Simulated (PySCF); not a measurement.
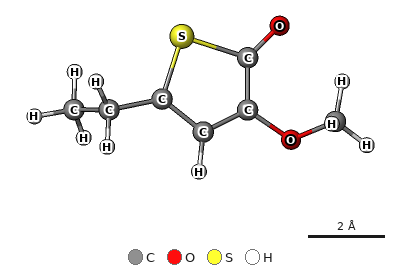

Starting structure of C7H9O2S (charge −1). A ball-and-stick model, seen at a tilt.

The start comes from GFN2-xTB. Its atoms were then displaced at random by about 0.01 Å.

Computed with PySCF 2.14.0, density-fitted response routines, PBE0-D3(BJ)/def2-SVP geometry optimisation, gas phase.

```xyz
19

C    -3.2499   -0.1790   -0.4363
C    -2.2398   -1.0062    0.3016
C    -0.9435   -0.3025    0.4177
C     0.2433   -0.4794   -0.2994
C     1.2664    0.3849    0.0170
O     2.4948    0.3263   -0.6689
C     3.6244    0.2509    0.1795
C     1.0416    1.3210    1.0238
O     1.7118    2.1934    1.5879
S    -0.7138    0.9982    1.5968
H    -3.4240    0.7819    0.0982
H    -4.2215   -0.6716   -0.5040
H    -2.9464    0.0808   -1.4552
H    -2.0993   -1.9408   -0.2271
H    -2.6288   -1.2461    1.3001
H     0.3064   -1.2145   -1.0621
H     4.5016    0.3167   -0.4619
H     3.6143    1.0920    0.8951
H     3.6315   -0.6990    0.7484
```

> What does the optimiser find from here?

Over 9 geometry steps the energy falls by 18.0 kJ/mol. The largest moves after the best rigid fit, 0.20 Å, are those of H14 and H15. By element the largest moves are H 0.20 Å, O 0.19 Å, S 0.14 Å, C 0.12 Å. Near-neighbour distances that change, for instance: C4–C5 1.376 → 1.416 Å, C4–H16 1.061 → 1.095 Å, C1–C2 1.500 → 1.530 Å, C3–C4 1.398 → 1.372 Å. Among the angles between lasting bonds that change: C2–C1–H13 113.7° → 110.5°, C5–C8–O9 135.8° → 132.6°, O9–C8–S10 119.3° → 122.4°.

The structure at the end:

```xyz
19

C    -3.3364   -0.1587   -0.3524
C    -2.2057   -1.0039    0.2377
C    -0.9073   -0.2842    0.3823
C     0.2605   -0.4874   -0.3093
C     1.3107    0.4170   -0.0167
O     2.5409    0.3417   -0.6508
C     3.6119    0.2165    0.2367
C     1.0281    1.4060    0.9475
O     1.7091    2.3102    1.4418
S    -0.7246    1.0738    1.4777
H    -3.4968    0.7422    0.2607
H    -4.2891   -0.7162   -0.4031
H    -3.0755    0.1818   -1.3670
H    -2.0315   -1.8846   -0.4068
H    -2.5474   -1.4067    1.2133
H     0.3802   -1.2805   -1.0543
H     4.5434    0.2118   -0.3558
H     3.6387    1.0574    0.9526
H     3.5600   -0.7292    0.8169
```

The end point in the same view:

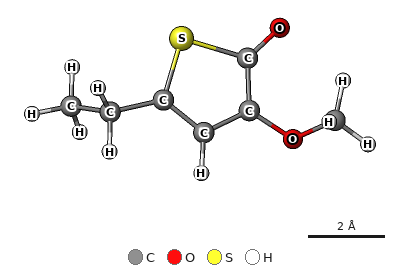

Limits of the set-up: the basis has no diffuse functions, which an anion needs.

Time and hardware: the PBE0-D3(BJ)/def2-SVP geometry optimisation behind this (19 atoms in its input) took 94 s on one thread of AMD EPYC 9R45, with a peak memory of 0.84 GiB. The host was shared, so the time is rough.
